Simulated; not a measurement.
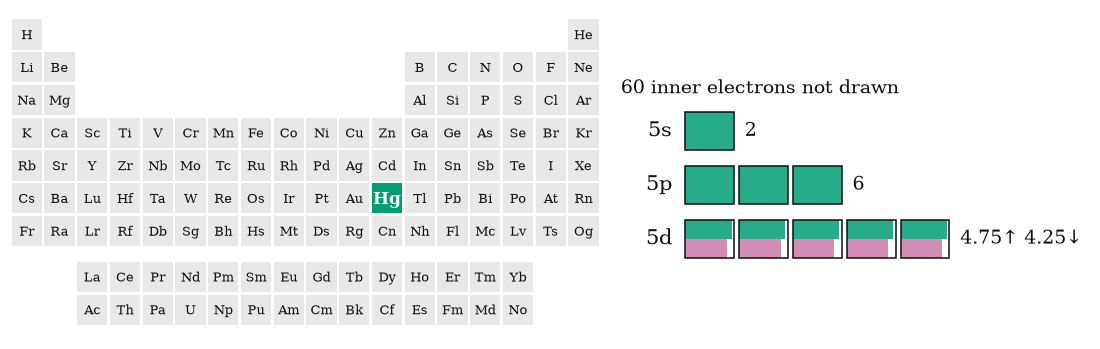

Figure 1. Left, the place of mercury in the periodic table; right, the outer shells as the input fills them: a box for each of the 2l + 1 orbitals, shaded by the share of the shell that is filled, up spin in the upper half and down spin in the lower, with the electron count at the right.

## Atomic calculation for Hg³⁺

The mercury ion Hg³⁺ in the configuration [Xe] 4f14 5d9 (5d: 4.75 up, 4.25 down). Computed at this level: non-relativistic Kohn-Sham, LDA (Slater exchange, Perdew-Wang correlation), spin-polarised, spherical densities, point nucleus (the in-house radial solver).

Input:
```
Z 80
configuration [Xe] 4f14 5d4.75 5d4.25
relativity non-relativistic
functional lda,pw
spin polarised
nucleus point
```

Energies in input and log are in hartree, lengths in bohr.

Launched within a batch (the task file carries these settings):
```bash
python <driver script> task.json out
```

Log:
```
1s      1   1.0000       -2756.25228337
2s      1   1.0000        -462.50697143
2p      1   3.0000        -445.07709871
3s      1   1.0000        -109.82379104
3p      1   3.0000        -101.55401165
3d      1   5.0000         -86.07194605
4s      1   1.0000         -24.44723313
4p      1   3.0000         -20.86049220
4d      1   5.0000         -14.24352816
4f      1   7.0000          -5.33419417
5s      1   1.0000          -4.63523342
5p      1   3.0000          -3.46715770
5d      1   4.7500          -1.61496355
1s      2   1.0000       -2756.25221282
2s      2   1.0000        -462.50523351
2p      2   3.0000        -445.07569096
3s      2   1.0000        -109.82284486
3p      2   3.0000        -101.55308066
3d      2   5.0000         -86.07067859
4s      2   1.0000         -24.44558211
4p      2   3.0000         -20.85874112
4d      2   5.0000         -14.24148094
4f      2   7.0000          -5.33166406
5s      2   1.0000          -4.62419079
5p      2   3.0000          -3.45563300
5d      2   4.2500          -1.60346131
Etot -18401.958753458784
Ekin 18395.90541079445
Encl -43738.324587900745
Eh 7279.721861764606
Exc -339.26143811709875
err 1.532306164399103e-08
it 13
```

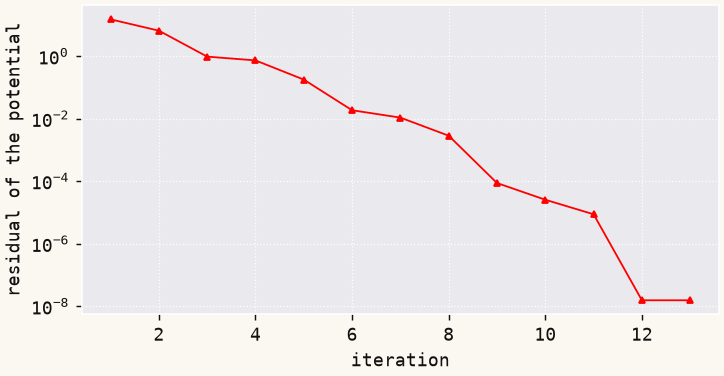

Figure 2. Convergence: residual of the potential against the iteration. The residual falls almost steadily, with no more than small rises or pauses. It goes from 15 to 1.5×10⁻⁸ in 13 steps.

Orbitals:

| orbital | occupation | energy (eV) | ⟨r⟩ (bohr) | outer maximum (bohr) |
| --- | --- | --- | --- | --- |
| 1s up | 1 | −75001.4 | 0.01893 | 0.0126 |
| 1s down | 1 | −75001.4 | 0.01893 | 0.0126 |
| 2s up | 1 | −12585.5 | 0.07970 | 0.0683 |
| 2s down | 1 | −12585.4 | 0.07970 | 0.0683 |
| 2p up | 3 | −12111.2 | 0.06732 | 0.0529 |
| 2p down | 3 | −12111.1 | 0.06732 | 0.0529 |
| 3s up | 1 | −2988.5 | 0.2010 | 0.186 |
| 3s down | 1 | −2988.4 | 0.2010 | 0.186 |
| 3p up | 3 | −2763.4 | 0.1913 | 0.175 |
| 3p down | 3 | −2763.4 | 0.1913 | 0.175 |
| 3d up | 5 | −2342.1 | 0.1669 | 0.137 |
| 3d down | 5 | −2342.1 | 0.1669 | 0.137 |
| 4s up | 1 | −665.243 | 0.4416 | 0.415 |
| 4s down | 1 | −665.198 | 0.4416 | 0.415 |
| 4p up | 3 | −567.643 | 0.4451 | 0.414 |
| 4p down | 3 | −567.595 | 0.4451 | 0.414 |
| 4d up | 5 | −387.586 | 0.4517 | 0.406 |
| 4d down | 5 | −387.530 | 0.4517 | 0.406 |
| 4f up | 7 | −145.151 | 0.4714 | 0.361 |
| 4f down | 7 | −145.082 | 0.4712 | 0.361 |
| 5s up | 1 | −126.131 | 0.9958 | 0.913 |
| 5s down | 1 | −125.831 | 0.9956 | 0.912 |
| 5p up | 3 | −94.346 | 1.075 | 0.964 |
| 5p down | 3 | −94.033 | 1.075 | 0.964 |
| 5d up | 4.75 | −43.945 | 1.368 | 1.14 |
| 5d down | 4.25 | −43.632 | 1.369 | 1.14 |

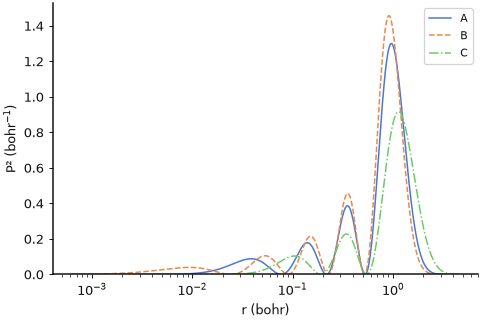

Figure 3. The radial probability densities P² of 5s up, 5d up and 5p up. A is 5p up; B is 5s up; C is 5d up. 5s up: outer maximum at 0.913 bohr, ⟨r⟩ = 0.996 bohr, 4 nodes, eigenvalue −126.1 eV; 5p up: outer maximum at 0.964 bohr, ⟨r⟩ = 1.08 bohr, 3 nodes, eigenvalue −94.3 eV; 5d up: outer maximum at 1.14 bohr, ⟨r⟩ = 1.37 bohr, 2 nodes, eigenvalue −43.9 eV.

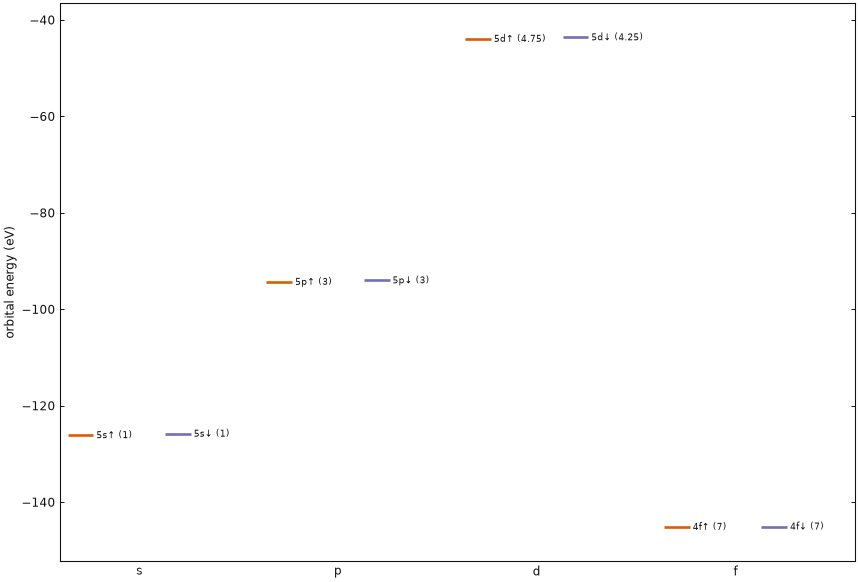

Figure 4. The outer levels are drawn (occupations in brackets, up spins at the left of each column and down spins at the right). The highest occupied level is 5d down at −43.6 eV. The highest 4 occupied levels, from the top down, are 5d down (−43.6 eV), 5d up (−43.9 eV), 5p down (−94.0 eV), 5p up (−94.3 eV). The largest exchange splitting (down less up) among the shells drawn in both spins is that of 5p, 0.314 eV.

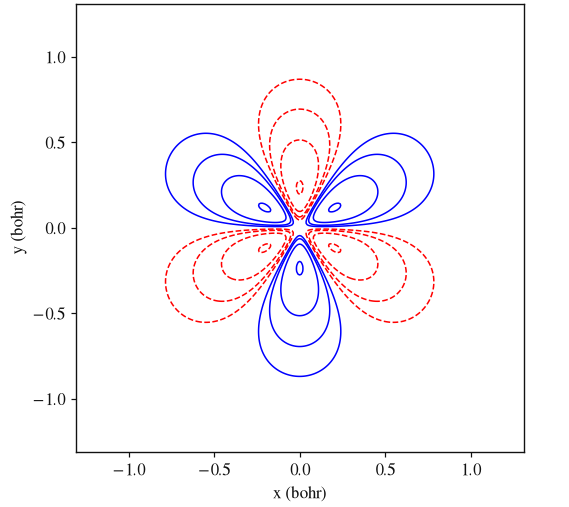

Figure 5. One occupied orbital of down spin is shown. In the xy plane through the nucleus, contours of ψ are drawn, solid for positive and dashed for negative values, each about twice the one before. The radial function comes from the spherical calculation and is multiplied by a real spherical harmonic; the overall sign is chosen so that the largest lobe of P(r) is positive. It is 4f(y(3x²−y²)) of down spin. It has three nodal planes that hold the z axis and no radial node. The maximum of P² lies at 0.361 bohr, ⟨r⟩ = 0.471 bohr, 90 % of the charge lies within 0.750 bohr, and the eigenvalue is −145.1 eV, with 7 electrons in the shell for this spin.

Results in brief:

- outcome: converged
- total energy: −18401.9588 hartree
- kinetic energy: 18395.9054 hartree
- electron–nucleus energy: −43738.3246 hartree
- Hartree energy: 7279.7219 hartree
- exchange–correlation energy: −339.261438 hartree
- radius at density 0.001 e/bohr³: 3.21 bohr
- SCF iterations: 13
- hardware: 1 CPU thread, shared host

Notes:

Relativity is left out, which matters for an atom this heavy.

Run time: the run behind this needed 0.19 s of wall time on one thread (processor not recorded).
